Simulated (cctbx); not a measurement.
# Structure factors of MgSe: free atoms against the crystal

MgSe in the hexagonal space group P6₃mc; a = 4.248 Å and c = 6.881 Å. Static structure factors of the conventional cell, from a density by PBE in GPAW (a 450 eV cutoff and 5 × 5 × 3 k-points), are set against those of free spherical atoms at the same places. The cell and the atoms were relaxed with PBE first. The right panel gives the relative changes of the structure factors for X-rays and for electrons, without the weakest reflections.

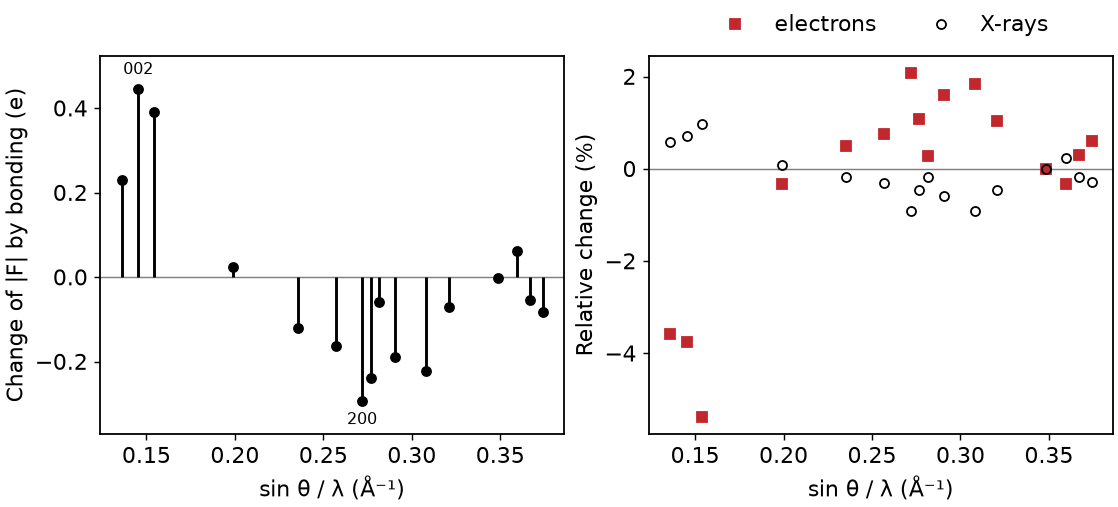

Among the reflections shown the largest change is on 002: |F| goes from 62.36 to 62.81 e, a change of +0.7 %. Electrons feel the nuclei and the electrons together, and at low angles the two nearly cancel, so the same change of density weighs more: for electrons the structure factor of 101 changes by −5.4 %, for X-rays by 1.0 %.

MgSe normally takes another structure (Fm3̄m).

Values given without a source come from calculations.

Measured cost of this study's runs, whether or not they are used above (MgSe), on shared hosts:

| program | run | level | atoms | k-mesh | cutoff | hardware | wall time |
| --- | --- | --- | --- | --- | --- | --- | --- |
| GPAW | SCF and density | PBE | 4 | 5×5×3 | 450 eV | 4 MPI ranks of Arm Neoverse N1 | 11 s |
| cctbx | structure factors | – | – | – | – | 1 thread of Arm Neoverse N1 | 0.44 s |

Each time is that of one step. Some steps read the files of earlier runs, which need not all be listed here.
